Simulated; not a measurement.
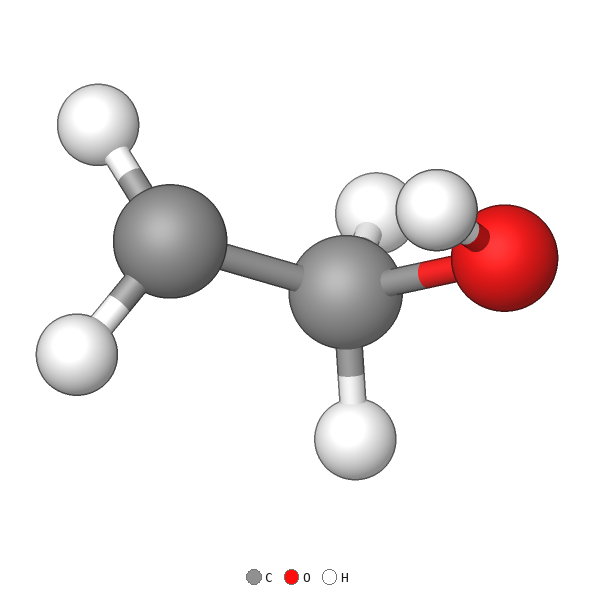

Ball-and-stick drawing of a structure.

The species has charge −1 and is a spin singlet. The geometry was computed by an optimisation with PBE0-D4/def2-TZVPD. No frequency run is at hand to confirm it as a minimum.

### Count the atoms of each element.

C2H5O(-), 8 atoms: 2 carbon, 5 hydrogen and 1 oxygen.

### How many sets of symmetry-equivalent atoms are there?

6: 1 C, 1 C, 1 O, 2 H, 1 H, 2 H.

### Count the bonded pairs by element.

4 C–H, 1 C–C, 1 O–H, 1 C–O. Sticks follow a distance rule.

### What is the point group of this geometry?

Cs.

Time and hardware: the PBE0-D4/def2-TZVPD run behind this (8 atoms in its input) took 12 s of wall time on 2 threads of Intel Xeon 6975P-C. The host was shared, and the program was a development build.
